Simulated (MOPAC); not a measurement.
SiNH$_{2}$OF$_{2}$ (charge +1): geometry relaxation (part 1 of 2)

System: SiNH$_{2}$OF$_{2}$, charge +1.
Method: PM6-D3H4, closed shell, dispersion D3H4 (MOPAC 23.2.5).

The geometry was optimised with PM6-D3H4.

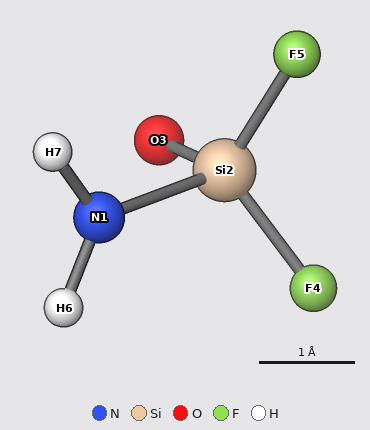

*The structure as given in the input (ball-and-stick view, seen at a tilt; atoms are numbered from 1 in the order of the input).*

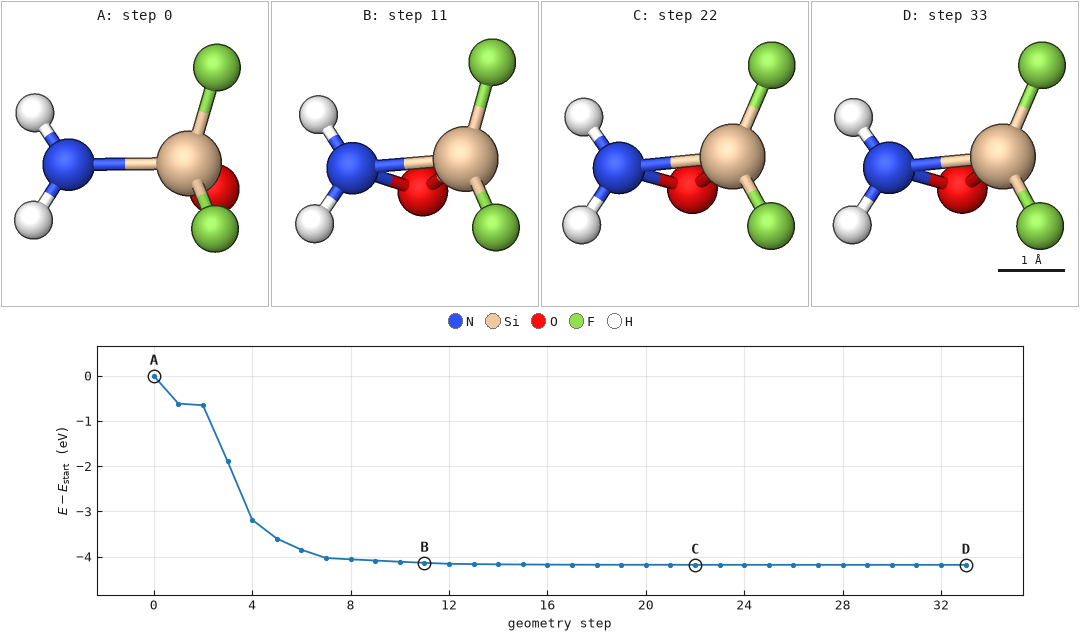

*Frames of the relaxation (ball-and-stick view, seen at a tilt) above the curves, on which the letters mark them (steps are counted from 0).*

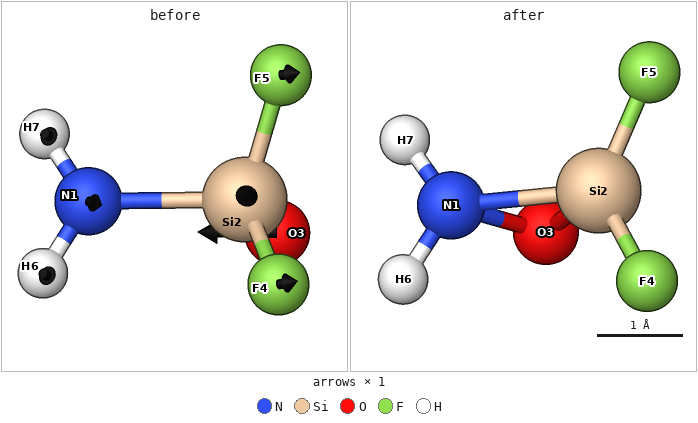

*Before (left) and after (right) the relaxation, at one scale (ball-and-stick view, seen at a tilt). The black arrows give the displacements, at true length.*

O3 moves most after the best rigid fit: 0.95 Å. By element the largest moves are O 0.95 Å, Si 0.35 Å, F 0.27 Å, H 0.26 Å, N 0.22 Å. Distances before and after: N1–O3 2.506 → 1.491 Å, Si2–O3 1.321 → 1.723 Å, Si2–F4 1.569 → 1.530 Å, N1–H6 1.022 → 1.048 Å. New bonds form: N1–O3 (2.51 → 1.49 Å). Among the angles that change: N1–Si2–O3 103.0° → 49.1°, N1–Si2–F4 107.3° → 119.0°, O3–Si2–F4 113.2° → 118.6°. After 33 geometry steps the energy has fallen by 4.180 eV. The largest force component goes from 2.4 to 0.00094 eV/Å. (Atoms are counted from 1 in the order of the input.)

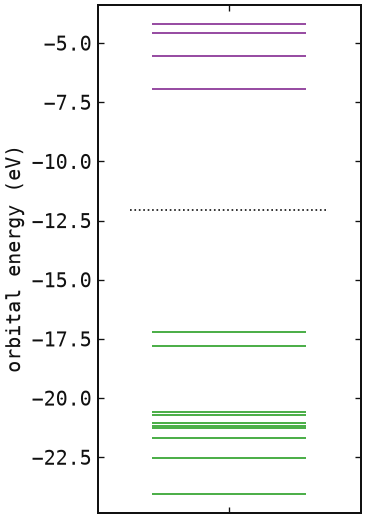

*Orbital energies near the frontier; the dotted line parts filled from empty levels, and levels within 0.02 eV of each other stand side by side.*

Highest filled −17.21 eV, lowest empty −6.93 eV, 10.28 eV apart.

The input that produced these results follows, with the program's output.

Input file (mol.mop)
```
GNORM=0.05 CYCLES=300 DISP CHARGE=1 PM6-D3H4 AUX(PRECISION=6) T=10M THREADS=1


N     -0.406038 +1     0.694324 +1     0.739931 +1
Si     0.298237 +1    -0.489395 +1    -0.500367 +1
O     -0.380480 +1    -0.207692 +1    -1.597567 +1
F      0.031185 +1    -1.939485 +1     0.035472 +1
F      1.830541 +1    -0.176800 +1    -0.625033 +1
H     -1.253282 +1     0.476866 +1     1.267775 +1
H     -0.055573 +1     1.649888 +1     0.828264 +1
```

Run as:
```bash
mopac mol.mop
```

What the program printed
```
MOPAC v23.2.5
PM6-D3H4 CALCULATION RESULTS

 *  PM6-D3H4   - CORRECT DISPERSION AND HYDROGEN BOND TERMS USING THE D3H4 METHOD
 *
 *
 *
 *                 CHARGE ON SYSTEM = +1
 *
 *
 *
 *  THREADS=1  - MULTI-THREADING NOT USED
 *  CYCLES=    - DO A MAXIMUM OF 300 STEPS
 *  GNORM      - EXIT WHEN GRADIENT NORM DROPS BELOW 0.050
 *  AUX        - OUTPUT AUXILIARY INFORMATION
 *  DISP       - PRINT DISPERSION AND HYDROGEN BOND ENERGIES
GNORM=0.05 CYCLES=300 DISP CHARGE=1 PM6-D3H4 AUX(PRECISION=6) T=10M THREADS=1

   ATOM   CHEMICAL          X               Y               Z
  NUMBER   SYMBOL      (ANGSTROMS)     (ANGSTROMS)     (ANGSTROMS)

     1       N         -0.40603800  *   0.69432400  *   0.73993100  *
     2      Si          0.29823700  *  -0.48939500  *  -0.50036700  *
     3       O         -0.38048000  *  -0.20769200  *  -1.59756700  *
     4       F          0.03118500  *  -1.93948500  *   0.03547200  *
     5       F          1.83054100  *  -0.17680000  *  -0.62503300  *
     6       H         -1.25328200  *   0.47686600  *   1.26777500  *
     7       H         -0.05557300  *   1.64988800  *   0.82826400  *

          CARTESIAN COORDINATES

    NO.       ATOM           X           Y           Z

     1         N         -0.4060      0.6943      0.7399
     2        Si          0.2982     -0.4894     -0.5004
     3         O         -0.3805     -0.2077     -1.5976
     4         F          0.0312     -1.9395      0.0355
     5         F          1.8305     -0.1768     -0.6250
     6         H         -1.2533      0.4769      1.2678
     7         H         -0.0556      1.6499      0.8283

           Empirical Formula: H2 N O Si F2  =     7 atoms

      MOLECULAR POINT GROUP   :   Cs

      RHF CALCULATION, NO. OF DOUBLY OCCUPIED LEVELS = 15

          Geometry optimization using EF

          DIAGONAL MATRIX USED AS START HESSIAN

 CYCLE:     1 TIME:   0.004 TIME LEFT: 10.00M  GRAD.:   114.449 HEAT:  81.82335
 CYCLE:     2 TIME:   0.004 TIME LEFT: 10.00M  GRAD.:    89.594 HEAT:  67.62892
 CYCLE:     3 TIME:   0.000 TIME LEFT: 10.00M  GRAD.:   169.361 HEAT:  66.78847
 CYCLE:     4 TIME:   0.000 TIME LEFT: 10.00M  GRAD.:   124.533 HEAT:  38.22709
 CYCLE:     5 TIME:   0.004 TIME LEFT: 10.00M  GRAD.:   186.461 HEAT:  8.401730
 CYCLE:     6 TIME:   0.000 TIME LEFT: 10.00M  GRAD.:   154.703 HEAT: -1.159987
 CYCLE:     7 TIME:   0.004 TIME LEFT: 10.00M  GRAD.:   113.119 HEAT: -6.869976
 CYCLE:     8 TIME:   0.000 TIME LEFT: 10.00M  GRAD.:    46.546 HEAT: -11.07552
 CYCLE:     9 TIME:   0.004 TIME LEFT: 10.00M  GRAD.:    34.012 HEAT: -11.76901
 CYCLE:    10 TIME:   0.000 TIME LEFT: 10.00M  GRAD.:    25.533 HEAT: -12.37098
 CYCLE:    11 TIME:   0.000 TIME LEFT: 10.00M  GRAD.:    27.095 HEAT: -12.99094
 CYCLE:    12 TIME:   0.000 TIME LEFT: 10.00M  GRAD.:    18.275 HEAT: -13.54802
 CYCLE:    13 TIME:   0.004 TIME LEFT: 10.00M  GRAD.:    12.787 HEAT: -14.03810
 CYCLE:    14 TIME:   0.004 TIME LEFT: 10.00M  GRAD.:     8.456 HEAT: -14.19918
 CYCLE:    15 TIME:   0.000 TIME LEFT: 10.00M  GRAD.:     6.034 HEAT: -14.33230
 CYCLE:    16 TIME:   0.000 TIME LEFT: 10.00M  GRAD.:     6.077 HEAT: -14.39598
 CYCLE:    17 TIME:   0.000 TIME LEFT: 10.00M  GRAD.:     5.676 HEAT: -14.46290
 CYCLE:    18 TIME:   0.004 TIME LEFT: 10.00M  GRAD.:     4.622 HEAT: -14.50305
 CYCLE:    19 TIME:   0.000 TIME LEFT: 10.00M  GRAD.:     2.306 HEAT: -14.52754
 CYCLE:    20 TIME:   0.000 TIME LEFT: 10.00M  GRAD.:     1.627 HEAT: -14.53510
 CYCLE:    21 TIME:   0.000 TIME LEFT: 10.00M  GRAD.:     1.410 HEAT: -14.54044
 CYCLE:    22 TIME:   0.004 TIME LEFT: 10.00M  GRAD.:     1.320 HEAT: -14.54478
 CYCLE:    23 TIME:   0.000 TIME LEFT: 10.00M  GRAD.:     0.971 HEAT: -14.56144
 CYCLE:    24 TIME:   0.004 TIME LEFT: 10.00M  GRAD.:     0.778 HEAT: -14.56406
 CYCLE:    25 TIME:   0.000 TIME LEFT: 10.00M  GRAD.:     0.731 HEAT: -14.56569
 CYCLE:    26 TIME:   0.000 TIME LEFT: 10.00M  GRAD.:     0.649 HEAT: -14.56655
 CYCLE:    27 TIME:   0.004 TIME LEFT: 10.00M  GRAD.:     0.570 HEAT: -14.56838
 CYCLE:    28 TIME:   0.000 TIME LEFT: 10.00M  GRAD.:     0.274 HEAT: -14.56880
 CYCLE:    29 TIME:   0.000 TIME LEFT: 10.00M  GRAD.:     0.229 HEAT: -14.56896
 CYCLE:    30 TIME:   0.000 TIME LEFT: 10.00M  GRAD.:     0.248 HEAT: -14.56908
 CYCLE:    31 TIME:   0.004 TIME LEFT: 10.00M  GRAD.:     0.248 HEAT: -14.56926
 CYCLE:    32 TIME:   0.000 TIME LEFT: 10.00M  GRAD.:     0.132 HEAT: -14.56946
 CYCLE:    33 TIME:   0.000 TIME LEFT: 10.00M  GRAD.:     0.054 HEAT: -14.56949
 CYCLE:    34 TIME:   0.000 TIME LEFT: 10.00M  GRAD.:     0.037 HEAT: -14.56949

     GRADIENT =  0.03700 IS LESS THAN CUTOFF =  0.05000

 -------------------------------------------------------------------------------
 GNORM=0.05 CYCLES=300 DISP CHARGE=1 PM6-D3H4 AUX(PRECISION=6) T=10M THREADS=1

     GEOMETRY OPTIMISED USING EIGENVECTOR FOLLOWING (EF).
     SCF FIELD WAS ACHIEVED

                              PM6-D3H4 CALCULATION

          FINAL HEAT OF FORMATION =        -14.56949 KCAL/MOL =     -60.95873 KJ/MOL

          TOTAL ENERGY            =     -34783.81296 KCAL/MOL = ELECTRONIC ENERGY + CORE-CORE REPULSION
          ENERGY OF ATOMS         =      34767.37618 KCAL/MOL
                              SUM =        -16.43679 KCAL/MOL
          DISPERSION ENERGY       =         -0.32270 KCAL/MOL
          H - H CORRECTION ENERGY =          2.19001 KCAL/MOL
                              SUM =        -14.56949 KCAL/MOL = FINAL HEAT OF FORMATION

          TOTAL ENERGY            =      -1508.36889 EV
          ELECTRONIC ENERGY       =      -3626.45904 EV
          CORE-CORE REPULSION     =       2118.09015 EV
          COSMO AREA              =        103.85 SQUARE ANGSTROMS
          COSMO VOLUME            =         90.88 CUBIC ANGSTROMS

          GRADIENT NORM           =          0.03700          =       0.01398 PER ATOM
          IONIZATION POTENTIAL    =         17.211457 EV
          HOMO LUMO ENERGIES (EV) =        -17.211 -6.933
          NO. OF FILLED LEVELS    =         15
          MOLECULAR WEIGHT        =         98.1042         POINT GROUP:  Cs

          MOLECULAR DIMENSIONS (Angstroms)

            Atom       Atom       Distance
            H     7    F     4     3.86285
            H     6    F     5     3.58666
            O     3    F     4     1.43859

          SCF CALCULATIONS        =         38

          WALL-CLOCK TIME         =      0.055 SECONDS
          COMPUTATION TIME        =      0.048 SECONDS

   ATOM   CHEMICAL          X               Y               Z
  NUMBER   SYMBOL      (ANGSTROMS)     (ANGSTROMS)     (ANGSTROMS)

     1       N         -0.57634478  *   0.70954551  *   0.30598565  *
     2      Si          0.50917147  *  -0.64760810  *  -0.33999213  *
     3       O         -0.69267324  *   0.30644306  *  -1.12432703  *
     4       F          0.17528110  *  -2.09753000  *   0.01747996  *
     5       F          1.98257185  *  -0.34597769  *  -0.62217142  *
     6       H         -1.51884612  *   0.55392532  *   0.73753039  *
     7       H         -0.31042192  *   1.72349856  *   0.30981237  *

                             CARTESIAN COORDINATES

   1    N       -0.576344779     0.709545514     0.305985653
   2   Si        0.509171469    -0.647608102    -0.339992132
   3    O       -0.692673242     0.306443061    -1.124327029
   4    F        0.175281104    -2.097530001     0.017479959
   5    F        1.982571852    -0.345977689    -0.622171421
   6    H       -1.518846118     0.553925318     0.737530386
   7    H       -0.310421918     1.723498555     0.309812373

           Empirical Formula: H2 N O Si F2  =     7 atoms

      MOLECULAR POINT GROUP   :   Cs

                  EIGENVALUES
 -46.97559 -46.60723 -38.82816 -32.90859 -24.38902 -24.05914 -22.54563 -21.68782
 -21.24884 -21.17197 -21.05359 -20.71523 -20.58187 -17.81596 -17.21146  -6.93262
  -5.55758  -4.57643  -4.17608  -3.72859  -3.67718  -3.31843  -2.55116  -1.48975
  -0.93683  -0.69007  -0.40062

              NET ATOMIC CHARGES AND DIPOLE CONTRIBUTIONS

  ATOM NO.   TYPE          CHARGE      No. of ELECS.   s-Pop       p-Pop       d-Pop
    1          N          -0.060042        5.0600     1.47527     3.58477
    2         Si           1.210780        2.7892     0.67595     0.84175     1.27152
    3          O          -0.305295        6.3053     1.87104     4.43425
    4          F          -0.203176        7.2032     1.92463     5.27855
    5          F          -0.203156        7.2032     1.92462     5.27853
    6          H           0.280451        0.7195     0.71955
    7          H           0.280437        0.7196     0.71956
 DIPOLE           X         Y         Z       TOTAL
 POINT-CHG.    -2.106     3.356     3.233     5.114
 HYBRID         0.056    -0.114    -0.153     0.199
 SUM           -2.050     3.242     3.080     4.919

          ATOMIC ORBITAL ELECTRON POPULATIONS

     Atom    s        px        py        pz      x^2-y^2     xz        z^2       yz        xy
    1  N   1.47527   1.32006   1.27487   0.98985
    2 Si   0.67595   0.29132   0.29099   0.25945   0.35332   0.26353   0.11560   0.26111   0.27796
    3  O   1.87104   1.69228   1.65170   1.09027
    4  F   1.92463   1.84091   1.62073   1.81691
    5  F   1.92462   1.61340   1.83870   1.82644
    6  H   0.71955
    7  H   0.71956

 *                    *
 * JOB ENDED NORMALLY *
 *                    *

 TOTAL JOB TIME:             0.06 SECONDS

 == MOPAC DONE ==
```

Trajectory as extended XYZ (Å, eV, eV/Å), 30 of the 34 frames kept, from step=0 to step=33
```
7
Properties=species:S:1:pos:R:3:forces:R:3 step=0 energy=3.54820
N    -0.4060    0.6943    0.7399    0.4931  -1.1278  -1.6659
Si    0.2982   -0.4894   -0.5004    2.3704  -1.6396   2.0846
O    -0.3805   -0.2077   -1.5976   -1.8034   1.6461  -0.5202
F     0.0312   -1.9395    0.0355    0.0816   0.5657  -0.0695
F     1.8305   -0.1768   -0.6250   -0.5498  -0.0525   0.1626
H    -1.2533    0.4769    1.2678   -0.6174  -0.0106   0.1216
H    -0.0556    1.6499    0.8283    0.0254   0.6188  -0.1133
7
Properties=species:S:1:pos:R:3:forces:R:3 step=1 energy=2.93267
N    -0.3968    0.6552    0.6405   -0.7267   0.7830   0.8488
Si    0.3398   -0.5396   -0.3784    2.0520  -0.0280   0.0687
O    -0.4251   -0.1434   -1.6287   -1.5069   1.4775   0.3283
F     0.0326   -1.9164    0.0176   -0.0143  -1.2009   0.4131
F     1.8142   -0.1690   -0.6431    0.0355  -0.3246   0.2636
H    -1.2651    0.4757    1.2797    0.4085   0.0310  -1.1095
H    -0.0554    1.6716    0.8230   -0.2482  -0.7379  -0.8130
7
Properties=species:S:1:pos:R:3:forces:R:3 step=2 energy=2.89622
N    -0.4150    0.6529    0.6125    0.7139  -0.0505  -1.3009
Si    0.4264   -0.5906   -0.2964   -2.3915   2.1899  -3.3803
O    -0.5043   -0.0258   -1.6548    1.3257  -0.1483   4.8385
F     0.0364   -1.9573    0.0351    0.1183  -1.3255   0.3865
F     1.7965   -0.1680   -0.6533    1.2609  -0.2629   0.0951
H    -1.2689    0.4741    1.1424   -0.6966   0.0158  -0.1802
H    -0.0649    1.6556    0.7048   -0.3307  -0.4186  -0.4586
7
Properties=species:S:1:pos:R:3:forces:R:3 step=3 energy=1.65768
N    -0.4327    0.6459    0.4885    0.6720  -0.2892  -1.6899
Si    0.4720   -0.5917   -0.3616   -1.8155  -0.8781  -0.5488
O    -0.5434    0.0603   -1.4632   -0.0579   1.3292   3.7069
F     0.0375   -2.0177    0.0590    0.4886   0.0333  -0.0277
F     1.7980   -0.1746   -0.6152    1.9667  -0.0100  -0.2008
H    -1.2842    0.4731    1.0276   -0.8773  -0.1305  -0.4730
H    -0.0797    1.6362    0.5935   -0.3767  -0.0547  -0.7667
7
Properties=species:S:1:pos:R:3:forces:R:3 step=5 energy=-0.05030
N    -0.4738    0.6407    0.2684    0.6591   0.3216   2.1336
Si    0.5481   -0.6725   -0.4821   -1.1468  -3.6721   1.8149
O    -0.6536    0.2799   -1.1159   -1.8878   1.1413  -2.6562
F     0.0529   -2.1148    0.1149    1.0818   1.7203  -0.8317
F     1.8474   -0.1703   -0.5483    2.0936   0.1264  -0.2343
H    -1.3348    0.4709    0.8038   -0.6034  -0.0419   0.0101
H    -0.1198    1.6125    0.3569   -0.1966   0.4044  -0.2363
```

Hardware: one thread of Intel Xeon 6975P-C (Granite Rapids). The host was shared with other jobs.
